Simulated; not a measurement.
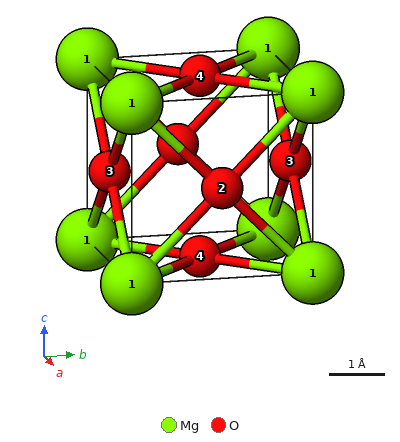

The input geometry (ball-and-stick view of the cell of the calculation, seen slightly off an axis; atoms are numbered from 1 in the order of the input).

**Single-point calculation, with input and output: MgO3**

- system: MgO3 (Pm-3m, 4 atoms in the cell)
- method: DFT PBE, scalar-relativistic, plane waves, PAW, spin-polarised

The structure was made by swapping elements on the sites of another compound; it need not be a known phase. It belongs to a series of runs on one base structure; here: Cu3Au (L1_2) type (Pm-3m, No. 221). Figures and captions count atoms from 1; the log counts them from 0 in places.

Log
```
Engine: dft, x86_64-unknown-linux-gnu
Pseudopotentials: kind: paw
Pseudopotential: Mg, paw, valence charge 10, recommended cutoff 420 eV (normal), Mg.paw
Pseudopotential: O, paw, valence charge 6, recommended cutoff 420 eV (normal), O.paw
Functional definition: PBE
  parameter kappa = 0.804
  parameter beta = 0.06672455060314922
  exchange = pbe_x(kappa = kappa, mu = beta*pi^2/3)
  correlation = pbe_c(beta = beta)
Crystal: 4 atoms, lattice volume = 40.357 Å³
Basis set: ecut = 420 eV, 751 PW (Γ), exchange–correlation on 48×48×48 points (8 copies of the dense FFT grid, shifted against one another)
Bands: 20, of which v1, the nominal top of the filled ones, is band 14 counted from 1 (13 counted from 0)
Symmetry: 48 space group operations
Space group: Pm-3m (ITA 221), of the structure as read, at distance tolerance 3.4e-5 Å
Magnetic group: BNS 221.92 (UNI 1594), of the structure as read, at distance tolerance 3.4e-5 Å
k-points: 20 of 216
Non-local potential: Mg, projectors of the file, l = 0: 3, l = 1: 2, l = 2: 1
Non-local potential: O, projectors of the file, l = 0: 2, l = 1: 2, l = 2: 1
PAW form: soft (Blöchl's): semilocal exchange-correlation on the pseudo side does not see the compensation charge
PAW one-centre angular grid: Mg, 110 points (default); XC on 64 Gauss nodes
PAW one-centre angular grid: O, 110 points (default); XC on 64 Gauss nodes
Initial density: superposition of atomic densities (chi_scale 0.1, normalization cell, long waves kept (reshape's long-wave potential 0.01 eV rms))
Starting moments: Σ|m| = 3 μB on 3 of 4 sites
Initial wavefunctions: pseudopotential atomic-orbital guess
Functional: x = pbe(κ = 0.804, μ = 0.2195149727645171), c = pbe(β = 0.06672455060314922)
SCF iter   1: F=—  HF=-3619.335932 eV  |F-HF|=—  |Δ(HF+E_count)|=         —  Δρ=5.06e-2 (↑4.42e-2 ↓5.06e-2)  dr2=2.05e0  dr2_m=3.39e-2  M=2.440 μB ∫|m|=2.515 μB  β_m=0.30  ethr=3.10e-3  ⟨swp⟩=5.7  Hψ=3788  notcnv=0
preconditioner: auto → none  [metal: Δε(μ)=0.039 eV  Ē_g=13.774 eV  σ=0.100 eV  W_gap=0.22  n_scr=6 (ndim 8)  ℏωp=26.1 eV  f_vac=0.000  D(μ)=3.98/eV (n_scr^D=56)  sad-step TF]
SCF iter   2: F=—  HF=-3619.012962 eV  |F-HF|=—  |Δ(HF+E_count)|=   3.23e-1  Δρ=3.56e-2 (↑2.80e-2 ↓3.56e-2)  dr2=1.04e0  dr2_m=2.20e-2  M=2.575 μB ∫|m|=2.643 μB  β_m=0.30  ethr=3.10e-3  ⟨swp⟩=2.0  Hψ=1285  notcnv=0  defer=46
SCF iter   3: F=—  HF=-3618.713037 eV  |F-HF|=—  |Δ(HF+E_count)|=   3.00e-1  Δρ=2.34e-2 (↑2.34e-2 ↓1.19e-2)  dr2=7.61e-2  dr2_m=9.59e-2  M=2.901 μB ∫|m|=2.950 μB  β_m=1.00  ethr=3.10e-3  ⟨swp⟩=3.3  Hψ=1570  notcnv=0  defer=50
SCF iter   4: F=—  HF=-3618.705999 eV  |F-HF|=—  |Δ(HF+E_count)|=   7.04e-3  Δρ=1.28e-2 (↑1.28e-2 ↓8.60e-3)  dr2=1.15e-2  dr2_m=3.35e-2  M=3.111 μB ∫|m|=3.173 μB  β_m=1.00  ethr=2.72e-4  ⟨swp⟩=2.0  Hψ=1798  notcnv=0  defer=46
SCF iter   5: F=—  HF=-3618.724678 eV  |F-HF|=—  |Δ(HF+E_count)|=   1.87e-2  Δρ=1.12e-2 (↑1.12e-2 ↓9.52e-3)  dr2=2.40e-3  dr2_m=3.75e-2  M=3.390 μB ∫|m|=3.451 μB  β_m=1.00  ethr=4.12e-5  ⟨swp⟩=2.0  Hψ=1489  notcnv=0  defer=47
SCF iter   6: F=—  HF=-3618.756659 eV  |F-HF|=—  |Δ(HF+E_count)|=   3.20e-2  Δρ=1.12e-2 (↑1.12e-2 ↓9.84e-3)  dr2=1.16e-3  dr2_m=4.02e-2  M=3.687 μB ∫|m|=3.749 μB  β_m=1.00  ethr=8.58e-6  ⟨swp⟩=2.0  Hψ=1330  notcnv=0  defer=47
SCF iter   7: F=—  HF=-3618.789400 eV  |F-HF|=—  |Δ(HF+E_count)|=   3.27e-2  Δρ=7.55e-3 (↑6.95e-3 ↓7.55e-3)  dr2=2.33e-4  dr2_m=1.93e-2  M=3.886 μB ∫|m|=3.955 μB  β_m=1.00  ethr=4.14e-6  ⟨swp⟩=2.1  Hψ=1276  notcnv=0  defer=47
SCF iter   8: F=—  HF=-3618.820228 eV  |F-HF|=—  |Δ(HF+E_count)|=   3.08e-2  Δρ=4.41e-3 (↑4.41e-3 ↓3.83e-3)  dr2=1.03e-4  dr2_m=6.24e-3  M=3.989 μB ∫|m|=4.066 μB  β_m=1.00  ethr=8.31e-7  ⟨swp⟩=2.3  Hψ=1379  notcnv=0  defer=47
SCF iter   9: F=—  HF=-3618.843769 eV  |F-HF|=—  |Δ(HF+E_count)|=   2.35e-2  Δρ=1.46e-3 (↑1.46e-3 ↓7.81e-4)  dr2=1.16e-4  dr2_m=4.14e-4  M=3.999 μB ∫|m|=4.084 μB  β_m=0.30  ethr=3.69e-7  ⟨swp⟩=2.4  Hψ=1211  notcnv=0  defer=47
Mixer restart at iter 9: flushing history
spin-set hold released at iteration 9 (site moments contracting): the magnetisation degrees of freedom join the quasi-Newton model from the next iteration; the mixer history was flushed
SCF iter  10: F=—  HF=-3618.861698 eV  |F-HF|=—  |Δ(HF+E_count)|=   1.79e-2  Δρ=1.17e-3 (↑1.17e-3 ↓8.10e-4)  dr2=3.16e-5  dr2_m=3.47e-4  M=4.000 μB ∫|m|=4.088 μB  β_m=0.65  ethr=3.69e-7  ⟨swp⟩=2.0  Hψ=1163  notcnv=0  defer=47
SCF iter  11: F=—  HF=-3618.880439 eV  |F-HF|=—  |Δ(HF+E_count)|=   1.87e-2  Δρ=4.24e-4 (↑4.24e-4 ↓3.11e-4)  dr2=1.21e-5  dr2_m=4.36e-5  M=4.000 μB ∫|m|=4.097 μB  β_m=0.76  ethr=1.13e-7  ⟨swp⟩=3.1  Hψ=1549  notcnv=0  defer=47
SCF iter  12: F=—  HF=-3618.880032 eV  |F-HF|=—  |Δ(HF+E_count)|=   4.07e-4  Δρ=1.83e-4 (↑3.15e-5 ↓1.83e-4)  dr2=1.20e-5  dr2_m=2.39e-6  M=4.000 μB ∫|m|=4.097 μB  β_m=0.71  ethr=4.33e-8  ⟨swp⟩=2.0  Hψ=1161  notcnv=0  defer=47
SCF iter  13: F=—  HF=-3618.880030 eV  |F-HF|=—  |Δ(HF+E_count)|=   1.64e-6  Δρ=5.62e-5 (↑5.62e-5 ↓1.70e-5)  dr2=4.46e-7  dr2_m=4.81e-7  M=4.000 μB ∫|m|=4.098 μB  β_m=0.73  ethr=4.30e-8  ⟨swp⟩=2.0  Hψ=1086  notcnv=0  defer=47
SCF iter  14: F=-3618.880030 eV  HF=-3618.880030 eV  |F-HF|=6.30e-9  |Δ(HF+E_count)|=   1.11e-7  Δρ=8.62e-6 (↑8.62e-6 ↓5.33e-6)  dr2=2.65e-9  dr2_m=1.79e-8  M=4.000 μB ∫|m|=4.098 μB  ethr=3.57e-10  ⟨swp⟩=5.1  Hψ=3224  notcnv=0
SCF 1 converged in 14 iterations: F = -3618.880030 eV  dr2 = 2.65e-9
  greatest PAW one-centre occupation: 1.000 electrons in one spin orbital (limit 2), on the Mg atom at site 0 (counted from 0), in its partial waves of l = 0
```

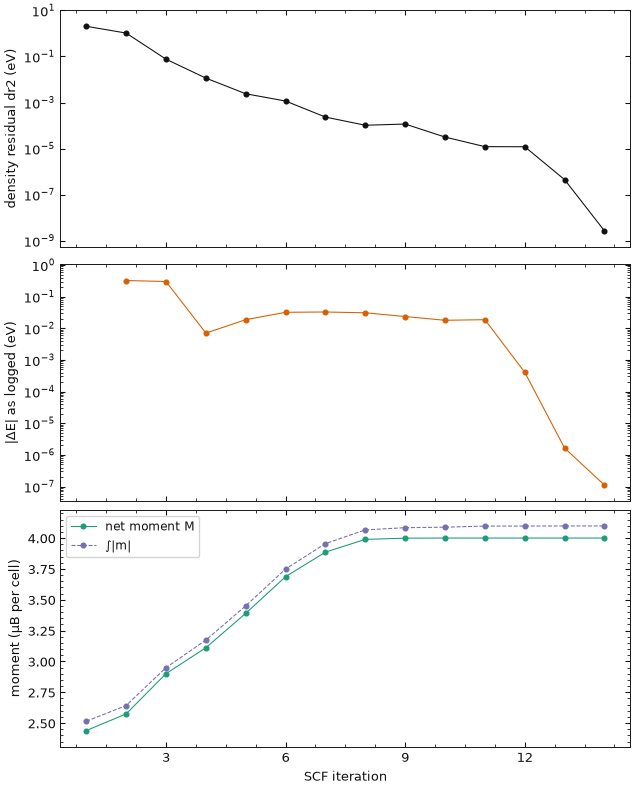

Convergence of the self-consistent field: density residual dr2, size of the energy change and magnetic moment against the SCF iteration. The residual falls almost steadily, with no more than small rises. The net moment goes from 2.4 to 4.0 μB per cell.

```
SCF converged after 14 iterations
Magnetization: 4.0000 μB (16.0000 up, 12.0000 down)
Absolute magnetization: 4.0976 μB (∫|ρ↑−ρ↓|, with the PAW one-centre terms)
Spin contamination: 0.0198 ħ² per cell (⟨S²⟩ above its minimum at these occupations)
Per-site moments (μB) at R_I (Å): [(-0.020732201218879222, 1.0004969114712248), (1.3223684875797805, 1.0004969114712248), (1.3223684875797805, 1.0004969114712248), (1.3223684875797814, 1.0004969114712248)]
Free energy (F): -3618.880030 eV
Harris-Foulkes:  -3618.880030 eV  (|F-HF|=6.30e-9)
Internal energy: -3618.871780 eV  (E = F + TS)
E sigma→0 (E₀):  -3618.875905 eV
Entropy (-TS):   -0.008250 eV (-2.063 meV/atom)
Fermi energy:    5.321430 eV
--- Per-component energies (eV) ---
  E_band       = -377.270528
  E_kinetic    = 585.748729
  E_local      = -2229.490420  (includes V_loc(G=0)·N_el)
  E_nonlocal   = 242.592214
  E_hartree    = 735.752953
  E_xc         = -245.504523
  E_vxc        = -313.268652  (∫ρ·V_xc dr)
  E_paw        = -764.942005  (= ΣΔE_a)
  E_vpaw       = -134.363106  (= ΣTr[D̂ρ^β])
  E_aug_tail   = 0.006657  (compensation charges beyond the density's cutoff)
  E_ewald      = -1943.035384
  E_smearing   = -0.008250  (= −TS)
  E_closure    = 0.000000  (closes the sum)
  Σ components = -3618.880030   (vs F -3618.880030, Δ=0.00e0)
--- Forces (eV/Å), atoms counted from 1 ---
  atom   1  Mg    -0.00000000    -0.00000000    -0.00000000
  atom   2  O      0.00000000    -0.00000000     0.00000000
  atom   3  O      0.00000000    -0.00000000     0.00000000
  atom   4  O      0.00000000     0.00000000     0.00000000
  max |Σ_I F_I| component: 2.59e-29 eV/Å
--- Stress (GPa, compression-positive) ---
       -4.182309      -0.000000       0.000000
       -0.000000      -4.182309       0.000000
        0.000000       0.000000      -4.182309
  P = ⅓ Tr σ = -4.1823 GPa (-41.823 kbar)
--- Band table (eV; the first three rows and the last of 40) ---
  k-point 0 ↑: bands = ["-68.9433", "-35.6921", "-35.6921", "-35.6921", "-14.2592", "-11.1327", "-11.1327", "0.5871", "0.5871", "0.5871", "3.6492", "3.6492", "3.6492", "4.9036", "4.9036", "4.9036", "10.0370", "17.3832", "17.3832", "20.4126"]
  k-point 1 ↑: bands = ["-68.9433", "-35.6941", "-35.6919", "-35.6919", "-14.0959", "-11.3576", "-11.1124", "0.7133", "0.7464", "0.7464", "3.4593", "3.5144", "3.5144", "4.4425", "4.7942", "4.7942", "10.6893", "16.9866", "17.9519", "20.4768"]
  k-point 2 ↑: bands = ["-68.9431", "-35.6982", "-35.6915", "-35.6915", "-13.6558", "-11.9198", "-11.0714", "1.0809", "1.1655", "1.1655", "3.0918", "3.0918", "3.1049", "3.5284", "4.6357", "4.6357", "12.1796", "15.8183", "19.1908", "19.6752"]
  k-point 19 ↓: bands = ["-68.9565", "-35.7145", "-35.7145", "-35.7145", "-9.8023", "-9.8023", "-9.8023", "1.3840", "1.3840", "1.3840", "1.4363", "7.2135", "7.2135", "7.2135", "8.1029", "8.1029", "11.4773", "19.6596", "19.6596", "19.6596"]
--- Löwdin populations: 4 sites ---
  site symbol       q [e]    m [muB]
     0     Mg      8.3985    -0.0436
     1      O      6.4951     1.3606
     2      O      6.4951     1.3606
     3      O      6.4951     1.3606
  spilling = 0.004150 (of n_electrons = 28.000000)
```

File populations.tsv
```
# site	symbol	l	j	q_up	q_dn
# orbitals = lowdin
# n_electrons = 28.000000
# spilling = 0.004150
0	Mg	0_2S	-	0.999419	0.999359
0	Mg	0_3S	-	0.178060	0.221747
0	Mg	1_2P	-	2.999957	2.999950
1	O	0_2S	-	0.979271	0.968520
1	O	1_2P	-	2.948588	1.598721
2	O	0_2S	-	0.979271	0.968520
2	O	1_2P	-	2.948588	1.598721
3	O	0_2S	-	0.979271	0.968520
3	O	1_2P	-	2.948588	1.598721
```

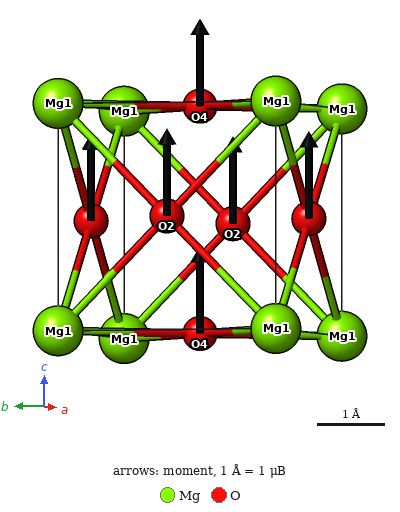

Magnetic moments of the sites as black arrows (ball-and-stick view of the cell of the calculation, seen at an oblique angle; atoms are numbered from 1 in the order of the input); small moments hardly show. The run is collinear, so the axis drawn is arbitrary. Site moments: all 3 O atoms (1.32 μB). They are counted near the atoms and needn't add up to the moment of the cell.

The run was set up as follows.

The input
```yaml
crystal:
  lattice:
    - [3.4301001244, 0.0, 0.0]
    - [0.0, 3.4301001244, 0.0]
    - [0.0, 0.0, 3.4301001244]
  atoms:
    - { symbol: Mg, position: [0.0, 0.0, 0.0] }
    - { symbol: O, position: [0.0, 0.5, 0.5], spin: 1.0 }
    - { symbol: O, position: [0.5, 0.0, 0.5], spin: 1.0 }
    - { symbol: O, position: [0.5, 0.5, 0.0], spin: 1.0 }
basis:
  ecutwfc: 420
kpoints:
  mp_grid: { grid: [6, 6, 6] }
hamiltonian:
  xc: pbe
scf:
  occupations: { method: gaussian, width: 0.1 }
  lower_state_search: "off"
output:
  forces: true
  stress: true
  eigenvalues: true
  populations: true
magnetization:
  spin_polarized: true
```

Launch command:
```bash
dft run input.yaml --threads 1 --pin off --max-ram 2560MiB --backend cpu --events-out ev --progress --plain --runs-dir out
```

Summary

| quantity | value |
| --- | --- |
| outcome | converged |
| space group (tolerance 0.01 Å) | Pm-3m (221) |
| electrons treated | 28 |
| free energy | −3618.8800 eV |
| Fermi energy | 5.321 eV |
| gap on the k-point mesh | none (metallic) |
| net moment of the cell | 4.00 μB |
| integrated absolute moment | 4.10 μB |
| pressure | −4.18 GPa |
| largest force (length of the vector) | under 0.001 eV/Å |
| hardware | 1 thread of Intel Xeon (Granite Rapids), 176 GiB of memory available, shared host |
| wall time | 1.7 s |
| peak memory | 0.31 GiB |
